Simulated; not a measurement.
System: Ga₂Ge₂O₃.

```xyz
7
Lattice="3.0141 0.0000 0.0000 -1.5070 2.6103 0.0000 0.0000 0.0000 14.7130" Properties=species:S:1:pos:R:3 pbc="T T T"
Ga    0.0000    1.7402    1.4166
Ga    1.5070    0.8701   13.2964
Ge    1.5070    0.8701    6.2305
Ge    0.0000    1.7402    8.4825
O     1.5070    0.8701    2.1705
O     0.0000    1.7402   12.5425
O     0.0000    0.0000    0.0000
```

Space group P-3m1; a generated structure, not necessarily the stable one.

Level of theory: DFT PBE, scalar-relativistic, plane waves, PAW.

> What will maps of the valence pseudo-density and electron localisation function show?

Ga–O (1.90 Å): ρ at the midpoint is about 0.75 e/Å³; the ELF peaks at about 0.80 in the valence shell of O, 0.6 Å from its nucleus, and is about 0.40 at the midpoint.
Ge–Ge (2.85 Å): the density is about 0.24 e/Å³ at the midpoint; the ELF is about 0.45 at the midpoint.

> Does the calculation give a band gap?

It is gapless in this calculation (a metal or semimetal).

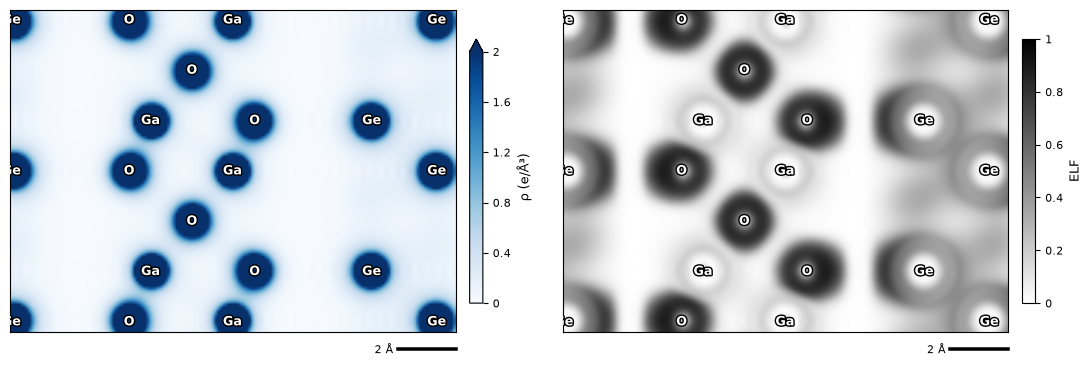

Computed valence pseudo-density and electron localisation function on the (110) plane of the conventional cell, in this order. 

Time and hardware: the PBE cell relaxation behind this (7 atoms in its input) took 2.6 min of wall time on one thread of AMD EPYC 9R45 (Zen 5), with a peak memory of 0.62 GiB. Command: `dft run input.yaml --threads 1 --pin off --max-ram 2560MiB --backend cpu --events-out ev --progress --plain --runs-dir out`. The host was shared, so the time is rough. The program was a development build.
